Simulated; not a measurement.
System: Ta$_{2}$N (slab), 3 atoms in the cell, M2X type.

```yaml
crystal:
  lattice:
    - [3.07080, 0.00000, 0.00000]
    - [-1.53540, 2.65939, 0.00000]
    - [0.00000, 0.00000, 30.00000]
  atoms:
    - { symbol: Ta, position: [0.33333, 0.66667, 0.53929] }
    - { symbol: Ta, position: [0.66667, 0.33333, 0.46071] }
    - { symbol: N, position: [0.00000, 0.00000, 0.50000] }
```

Computed with an electronic-structure code: DFT PBE+D3(BJ), spin-orbit coupling, plane waves, PAW, 15×15×1 k mesh, 420 eV cutoff, Gaussian smearing of 0.1 eV.

What does the calculation give for the electronic structure? The path is Γ–M–K–Γ.

A metal: 4 spinor bands cross the Fermi level along this path (the two partners of a degenerate pair count as two). Bands cross the Fermi level on Γ–M and K–Γ, and not on M–K. At Γ the nearest levels lie 0.38 eV below and 1.33 eV above the Fermi level.

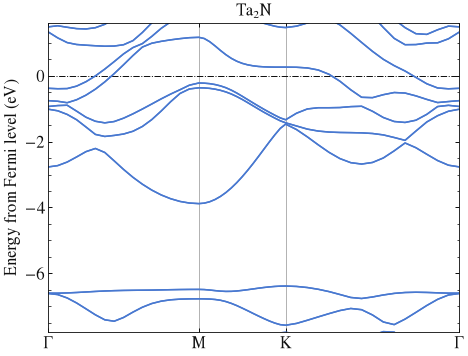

Band structure. Energies are counted from the Fermi level.

Time and hardware: the PBE+D3(BJ) single point with spin-orbit coupling behind this (3 atoms in its input) took 2.6 min of wall time on one thread (processor not recorded). The program was a development build.
